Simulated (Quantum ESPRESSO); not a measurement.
# Electron bands of As

A single layer of As with a hexagonal cell, 1.4 Å from its lowest to its highest nuclei, a = 3.611 Å in the plane. The plot shows bands computed with PBE in Quantum ESPRESSO (a plane-wave cutoff of 1034 eV). Dots are the computed points. Zero is the top of the valence band.

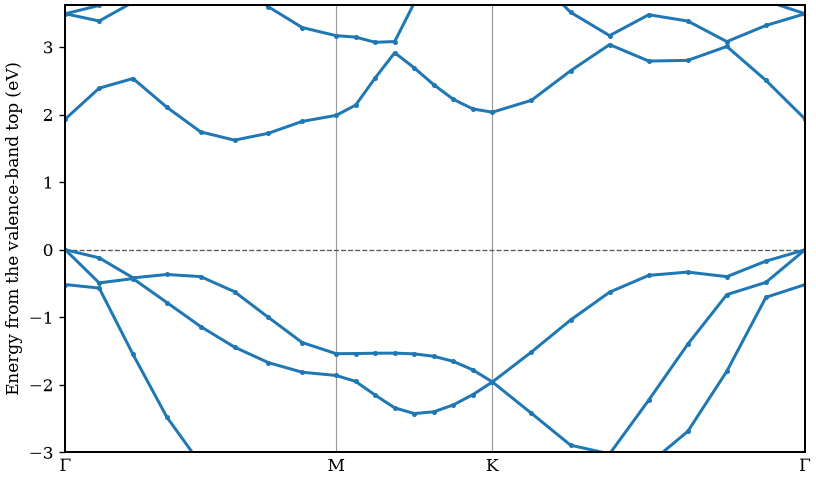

Along this path the valence-band top lies at Γ and the conduction-band bottom between M and Γ (about 38 % of the way from M). The gap between them is 1.62 eV and indirect; the smallest vertical gap is 1.94 eV, at Γ. Gaps from PBE tend to fall short of measured ones, often by a third or more. The run leaves out spin–orbit coupling, which splits some of these bands by up to a few tenths of an eV.

| point | highest filled (eV) | lowest empty (eV) | difference (eV) |
| --- | --- | --- | --- |
| Γ | 0.00 | 1.94 | 1.94 |
| M | −1.54 | 1.99 | 3.53 |
| K | −1.96 | 2.04 | 3.99 |

Measured cost of this study's runs, whether or not they are used above (Quantum ESPRESSO's pw.x, PBE, As, 2 atoms, cutoff 76 Ry), all on 8 MPI ranks of AMD EPYC 7R43 (Zen 3), shared host:

| run | k-mesh | wall time |
| --- | --- | --- |
| SCF | 12×12×1 | 20 s |
| bands at fixed density | – | 9.3 s |

Each time is that of one step. Some steps read the files of earlier runs, which need not all be listed here.

[This study's Quantum ESPRESSO runs used version 7.5.]
